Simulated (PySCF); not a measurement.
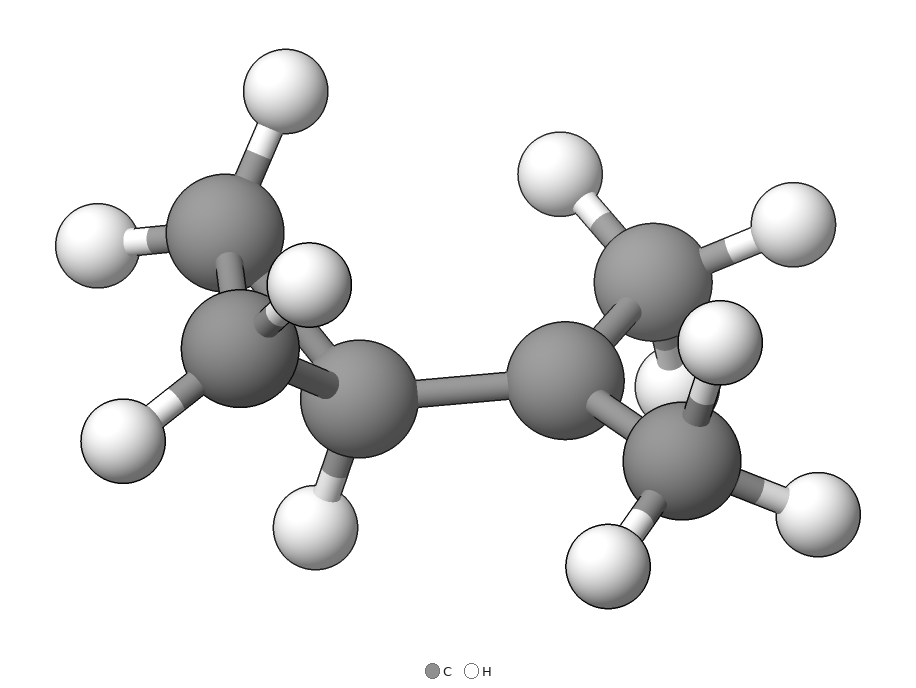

Charge +1, singlet. Geometry: an image of a reaction path computed with GFN2-xTB, not a minimum. Properties computed with PBE0/pcSseg-1, gas phase (PySCF 2.14.0).

What does the calculation give?

The species is C₆H₁₁⁺ (`C[C+](C)C1CC1`).
- HOMO energy (Kohn–Sham orbital): −13.56 eV
- LUMO energy (Kohn–Sham orbital): −8.52 eV
- HOMO–LUMO gap: 5.04 eV

The PBE0/pcSseg-1 NMR shielding run behind this (17 atoms in its input) took 22 s on one thread of Intel Xeon Platinum 8375C, with a peak memory of 0.79 GiB. The host was shared, so the time is rough.
